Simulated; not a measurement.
Run report: Si2H6, nudged elastic band

- system: Si2H6
- method: RKS r2SCANh/def2-SVP

It belongs to a series of runs on one base structure; here: band between the two ends. Figures and captions count atoms from 1; the log counts them from 0 in places.

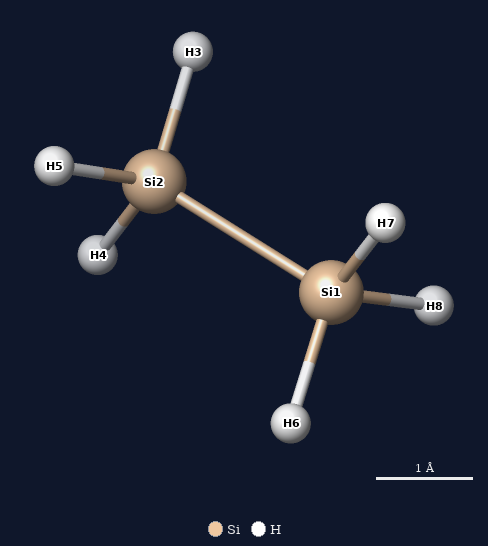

*The structure as given in the input (ball-and-stick view, seen at a tilt; atoms are numbered from 1 in the order of the input).*

Input file:
```yaml
crystal:
  periodic: [false, false, false]
  atoms:
    - { symbol: Si, position_ang: [0.353004, 0.015619, -0.035997] }
    - { symbol: Si, position_ang: [1.019682, -0.017235, 2.21186] }
    - { symbol: H, position_ang: [-0.149287, -0.259658, 3.107495] }
    - { symbol: H, position_ang: [2.022816, -1.100933, 2.427778] }
    - { symbol: H, position_ang: [1.640347, 1.290222, 2.576047] }
    - { symbol: H, position_ang: [1.547411, 0.211527, -0.909182] }
    - { symbol: H, position_ang: [-0.606815, 1.132384, -0.278666] }
    - { symbol: H, position_ang: [-0.304958, -1.271927, -0.405436] }
basis:
  gaussian: { orbitals: def2-SVP }
hamiltonian:
  xc: r2scanh
neb:
  order_check: false
  images: 5
  f_tol: 0.05
  max_iterations: 60
  final_atoms:
    - { symbol: Si, position_ang: [0.35741548, 0.01382409, -0.03698213] }
    - { symbol: Si, position_ang: [1.02298254, -0.01377678, 2.21049678] }
    - { symbol: H, position_ang: [0.65717065, -1.31637858, 2.84075681] }
    - { symbol: H, position_ang: [2.50073396, 0.16954215, 2.31282835] }
    - { symbol: H, position_ang: [0.35064455, 1.0871836, 2.96130204] }
    - { symbol: H, position_ang: [1.06413524, -1.05882704, -0.79712397] }
    - { symbol: H, position_ang: [0.68297872, 1.33284238, -0.65505096] }
    - { symbol: H, position_ang: [-1.11386114, -0.21441082, -0.14232792] }
  initial_path:
    images:
      - { positions_ang: [[0.353004, 0.015619, -0.035997], [1.019682, -0.017235, 2.21186], [-0.149287, -0.259658, 3.107495], [2.022816, -1.100933, 2.427778], [1.640347, 1.290222, 2.576047], [1.547411, 0.211527, -0.909182], [-0.606815, 1.132384, -0.278666], [-0.304958, -1.271927, -0.405436]] }
      - { positions_ang: [[0.23766628, 0.01388362, -0.02545115], [1.11432142, -0.01451938, 2.15417784], [-0.10430581, -0.31316226, 2.90959265], [2.1185285, -1.05033234, 2.45975103], [1.62883322, 1.30287568, 2.56428458], [1.58672088, 0.14419291, -0.5824269], [-0.63035979, 1.15708288, -0.34699391], [-0.42920468, -1.24002211, -0.43903515]] }
      - { positions_ang: [[0.12232855, 0.01214824, -0.0149053], [1.20896084, -0.01180376, 2.09649568], [-0.05932463, -0.36666652, 2.7116903], [2.21424099, -0.99973168, 2.49172407], [1.61731944, 1.31552936, 2.55252217], [1.62603076, 0.07685882, -0.25567181], [-0.65390458, 1.18178176, -0.41532181], [-0.55345136, -1.20811721, -0.4726343]] }
      - { positions_ang: [[0.00699083, 0.01041286, -0.00435945], [1.30360025, -0.00908814, 2.03881353], [-0.01434344, -0.42017079, 2.51378795], [2.30995349, -0.94913103, 2.5236971], [1.60580566, 1.32818304, 2.54075975], [1.66534063, 0.00952473, 0.07108329], [-0.67744938, 1.20648064, -0.48364972], [-0.67769804, -1.17621232, -0.50623345]] }
      - { positions_ang: [[0.12379904, 0.01154994, -0.01523367], [1.21006101, -0.01065102, 2.09604128], [0.20949459, -0.71890672, 2.62277757], [2.37354698, -0.57623997, 2.45340752], [1.18741862, 1.24784989, 2.68094051], [1.46493884, -0.34659253, -0.21831913], [-0.22397334, 1.24860122, -0.54078347], [-0.82308574, -0.85561182, -0.38493161]] }
      - { positions_ang: [[0.24060726, 0.01268701, -0.0261079], [1.11652178, -0.0122139, 2.15326903], [0.43333262, -1.01764265, 2.73176719], [2.43714047, -0.20334891, 2.38311793], [0.76903158, 1.16751675, 2.82112128], [1.26453704, -0.70270979, -0.50772155], [0.22950269, 1.2907218, -0.59791721], [-0.96847344, -0.53501132, -0.26362976]] }
      - { positions_ang: [[0.35741548, 0.01382409, -0.03698213], [1.02298254, -0.01377678, 2.21049678], [0.65717065, -1.31637858, 2.84075681], [2.50073396, 0.16954215, 2.31282835], [0.35064455, 1.0871836, 2.96130204], [1.06413524, -1.05882704, -0.79712397], [0.68297872, 1.33284238, -0.65505096], [-1.11386114, -0.21441082, -0.14232792]] }
```

Hardware: 1 thread of Arm Neoverse V1, 24 GiB of memory available, shared host.

Command:
```bash
dft run input.yaml --threads 1 --pin off --max-ram 2048MiB --backend cpu --events-out ev --progress --plain --runs-dir out
```

What the program printed:
```
Engine: dft, aarch64-unknown-linux-gnu
Functional definition: r2SCANh
  parameter a = 0.1
  parameter k0 = 0.174
  parameter k1 = 0.065
  parameter a1 = 4.9479
  exchange = (1 - a)*r2scan_x(k0 = k0, k1 = k1, a1 = a1) + a*exact_x
  correlation = r2scan_c
679 factors; integrals over basis functions are off by at most 2.2e-4 eV
mean field evaluation 1: about -15845.5616 eV, gradient 8.5e0 eV
mean field evaluation 2: about -15845.8630 eV, gradient 2.7e0 eV
mean field evaluation 4: about -15845.8915 eV, gradient 9.0e-2 eV
mean field evaluation 8: about -15845.8883 eV, gradient 6.7e-4 eV
mean field -15845.88831850 eV, -582.3256549760 hartree, gradient 4.0e-5 eV, S^2 0.000000; 0 other end points of the search recorded, 0 dependent functions left out
the calculation of the forces begins
reference -15845.88832746 eV, -582.3256553053 hartree; 17, 17 occupied and 49, 49 virtual orbitals, 679 factors
679 factors; integrals over basis functions are off by at most 3.9e-4 eV
mean field evaluation 16: about -15845.8885 eV, gradient 8.8e-2 eV
mean field -15845.88854857 eV, -582.3256634308 hartree, gradient 5.1e-5 eV, S^2 0.000000; 0 other end points of the search recorded, 0 dependent functions left out
[... from here on the field's lines of each further geometry are left out, up to the last ...]
NEB iter   1: max|band force component| = 3.378e0 eV/Å  barrier→ = 3.0644 eV  barrier← = 3.0646 eV  Δτ_max = 0.1935 Å  (141 SCF iters)
NEB iter   2: max|band force component| = 2.449e0 eV/Å  barrier→ = 2.1257 eV  barrier← = 2.1259 eV  Δτ_max = 0.1957 Å  (115 SCF iters)
NEB iter   3: max|band force component| = 2.071e0 eV/Å  barrier→ = 1.2798 eV  barrier← = 1.2801 eV  Δτ_max = 0.1965 Å  (105 SCF iters)
NEB iter   4: max|band force component| = 1.326e0 eV/Å  barrier→ = 0.5988 eV  barrier← = 0.5990 eV  Δτ_max = 0.1990 Å  (105 SCF iters)
NEB iter   5: max|band force component| = 7.925e-1 eV/Å  barrier→ = 0.3006 eV  barrier← = 0.3009 eV  Δτ_max = 0.1976 Å  (104 SCF iters)
NEB iter   6: max|band force component| = 3.252e-1 eV/Å  barrier→ = 0.1333 eV  barrier← = 0.1335 eV  CI = image 3  Δτ_max = 0.1977 Å  (99 SCF iters)
NEB iter   7: max|band force component| = 1.649e-1 eV/Å  barrier→ = 0.0593 eV  barrier← = 0.0595 eV  CI = image 3  Δτ_max = 0.0940 Å  (97 SCF iters)
NEB iter   8: max|band force component| = 7.969e-2 eV/Å  barrier→ = 0.0439 eV  barrier← = 0.0441 eV  CI = image 3  Δτ_max = 0.0329 Å  (97 SCF iters)
the calculation of the forces begins
reference -15845.87582031 eV, -582.3251956760 hartree; 17, 17 occupied and 49, 49 virtual orbitals, 679 factors
679 factors; integrals over basis functions are off by at most 2.5e-4 eV
mean field -15845.84505467 eV, -582.3240650594 hartree, gradient 1.8e-5 eV, S^2 0.000000; 1 other end points of the search recorded, 0 dependent functions left out
the calculation of the forces begins
reference -15845.84506367 eV, -582.3240653904 hartree; 17, 17 occupied and 49, 49 virtual orbitals, 679 factors
NEB iter   9: max|band force component| = 4.463e-2 eV/Å  barrier→ = 0.0433 eV  barrier← = 0.0435 eV  CI = image 3  Δτ_max = 0.0000 Å  (193 SCF iters)
```

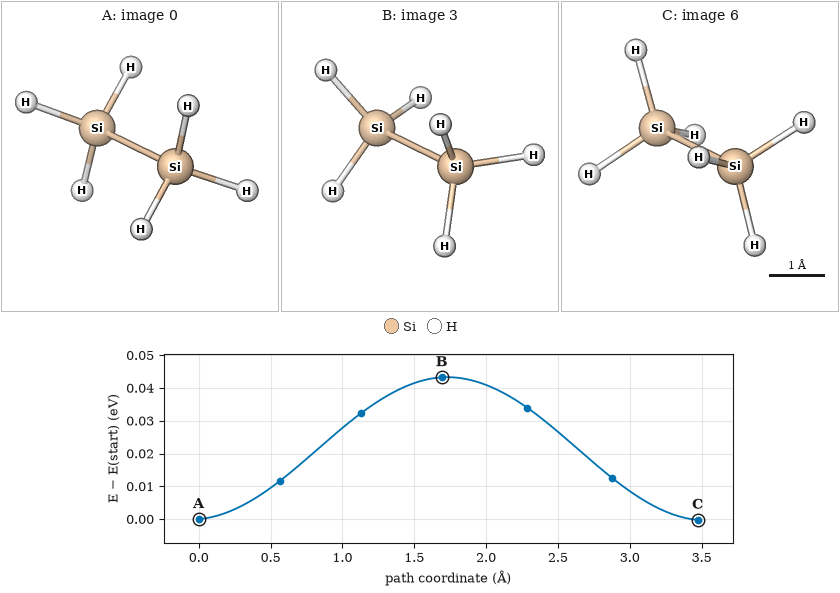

*Images of the last band (counted from 0; ball-and-stick, seen at a tilt) above the energy along the path; the line is a cubic interpolation that uses the forces.*

The highest image is number 3, 0.043 eV above the start and 0.043 eV above the end (the climbing image); start and end have the same energy. The path is 3.47 Å long. The band converged in 9 iterations.

```
Total energy: -15845.84506367 eV, -582.3240653904 hartree
Atom 0 at     0.344272    -0.008540    -0.041334 Å, force    -0.002178     0.006409     0.044627 eV/Å
Atom 1 at     1.037439     0.011534     2.213162 Å, force    -0.012393    -0.030754    -0.028695 eV/Å
Atom 2 at     0.134127    -0.846127     3.036089 Å, force     0.008446     0.006881     0.003364 eV/Å
Atom 3 at     2.429608    -0.514496     2.334004 Å, force    -0.011874     0.008626     0.002979 eV/Å
Atom 4 at     1.002421     1.398390     2.761836 Å, force     0.004798     0.008014    -0.000193 eV/Å
Atom 5 at     1.444314    -0.507686    -0.916840 Å, force     0.001069     0.000179    -0.011608 eV/Å
Atom 6 at    -0.028976     1.367763    -0.482614 Å, force    -0.000934    -0.009820    -0.005628 eV/Å
Atom 7 at    -0.841004    -0.900838    -0.210405 Å, force     0.013066     0.010464    -0.004847 eV/Å
Dipole moment:     0.000503     0.001601    -0.001582 e Å
this run last wrote the band of iteration 9 to [file]
```

The last band as extended XYZ (Å, eV, eV/Å):
```
8
Properties=species:S:1:pos:R:3:forces:R:3 image=0 energy=-15845.88832
Si    0.3530    0.0156   -0.0360    0.0062   0.0017   0.0141
Si    1.0197   -0.0172    2.2119   -0.0036  -0.0006  -0.0154
H    -0.1493   -0.2597    3.1075   -0.0028   0.0014  -0.0055
H     2.0228   -1.1009    2.4278    0.0014  -0.0028   0.0079
H     1.6403    1.2902    2.5760    0.0036   0.0011   0.0066
H     1.5474    0.2115   -0.9092   -0.0024   0.0021  -0.0110
H    -0.6068    1.1324   -0.2787   -0.0027  -0.0003   0.0013
H    -0.3050   -1.2719   -0.4054    0.0003  -0.0025   0.0021
8
Properties=species:S:1:pos:R:3:forces:R:3 image=1 energy=-15845.87671
Si    0.3577    0.0128   -0.0389    0.0057  -0.0027   0.0008
Si    1.0221   -0.0120    2.2126   -0.0027  -0.0022  -0.0022
H    -0.1006   -0.4769    3.0792   -0.0061   0.0128   0.0009
H     2.1810   -0.9338    2.3984   -0.0063  -0.0118   0.0028
H     1.4262    1.3567    2.6489    0.0142   0.0011  -0.0041
H     1.5540   -0.0238   -0.9307    0.0003   0.0143   0.0006
H    -0.4214    1.2503   -0.3366   -0.0143  -0.0027   0.0042
H    -0.4969   -1.1732   -0.3390    0.0092  -0.0090  -0.0030
8
Properties=species:S:1:pos:R:3:forces:R:3 image=2 energy=-15845.85606
Si    0.3553    0.0041   -0.0412    0.0247  -0.0090  -0.0027
Si    1.0240   -0.0019    2.2152   -0.0126  -0.0099  -0.0048
H    -0.0065   -0.6739    3.0606   -0.0036   0.0146   0.0001
H     2.3147   -0.7342    2.3696    0.0014  -0.0149   0.0046
H     1.2078    1.3935    2.7103    0.0128   0.0083  -0.0036
H     1.5253   -0.2663   -0.9288   -0.0083   0.0168   0.0068
H    -0.2246    1.3277   -0.4110   -0.0175   0.0077   0.0021
H    -0.6739   -1.0491   -0.2809    0.0031  -0.0135  -0.0026
8
Properties=species:S:1:pos:R:3:forces:R:3 image=3 energy=-15845.84505
Si    0.3443   -0.0085   -0.0413   -0.0022   0.0064   0.0446
Si    1.0374    0.0115    2.2132   -0.0124  -0.0308  -0.0287
H     0.1341   -0.8461    3.0361    0.0084   0.0069   0.0034
H     2.4296   -0.5145    2.3340   -0.0119   0.0086   0.0030
H     1.0024    1.3984    2.7618    0.0048   0.0080  -0.0002
H     1.4443   -0.5077   -0.9168    0.0011   0.0002  -0.0116
H    -0.0290    1.3678   -0.4826   -0.0009  -0.0098  -0.0056
H    -0.8410   -0.9008   -0.2104    0.0131   0.0105  -0.0048
8
Properties=species:S:1:pos:R:3:forces:R:3 image=4 energy=-15845.85429
Si    0.3458   -0.0058   -0.0388    0.0286  -0.0004   0.0048
Si    1.0346    0.0049    2.2125   -0.0196  -0.0094  -0.0052
H     0.2949   -1.0353    2.9875    0.0192   0.0013  -0.0087
H     2.4962   -0.2787    2.3094    0.0092   0.0093   0.0028
H     0.7674    1.3367    2.8309   -0.0109  -0.0045   0.0038
H     1.3506   -0.7127   -0.8878   -0.0174  -0.0029   0.0115
H     0.1993    1.3917   -0.5411    0.0101   0.0024  -0.0091
H    -0.9665   -0.7009   -0.1787   -0.0194   0.0042   0.0002
8
Properties=species:S:1:pos:R:3:forces:R:3 image=5 energy=-15845.87581
Si    0.3510    0.0052   -0.0370   -0.0027   0.0053   0.0025
Si    1.0296   -0.0059    2.2104   -0.0017   0.0057  -0.0015
H     0.4682   -1.1954    2.9153    0.0090  -0.0120  -0.0013
H     2.5183   -0.0562    2.3013    0.0050   0.0134  -0.0008
H     0.5515    1.2279    2.9010   -0.0127  -0.0078   0.0029
H     1.2220   -0.8969   -0.8458   -0.0045  -0.0144   0.0000
H     0.4424    1.3855   -0.5973    0.0141  -0.0026  -0.0045
H    -1.0609   -0.4642   -0.1541   -0.0065   0.0123   0.0026
8
Properties=species:S:1:pos:R:3:forces:R:3 image=6 energy=-15845.88855
Si    0.3574    0.0138   -0.0370   -0.0001  -0.0001  -0.0005
Si    1.0230   -0.0138    2.2105    0.0001   0.0000   0.0005
H     0.6572   -1.3164    2.8408    0.0014  -0.0003  -0.0005
H     2.5007    0.1695    2.3128   -0.0005   0.0015   0.0001
H     0.3506    1.0872    2.9613   -0.0010  -0.0013  -0.0001
H     1.0641   -1.0588   -0.7971   -0.0013  -0.0007   0.0004
H     0.6830    1.3328   -0.6551    0.0013  -0.0008  -0.0004
H    -1.1139   -0.2144   -0.1423    0.0003   0.0016   0.0004
```

Key numbers:

```json
{"quantity": "outcome", "value": "converged"}
{"quantity": "highest image above the start", "value": "0.043 eV"}
{"quantity": "highest image above the end", "value": "0.043 eV"}
{"quantity": "wall time", "value": "2.1 min"}
{"quantity": "peak memory", "value": "0.13 GiB"}
```

Whether the highest image is a saddle point, and of what order, was not checked.
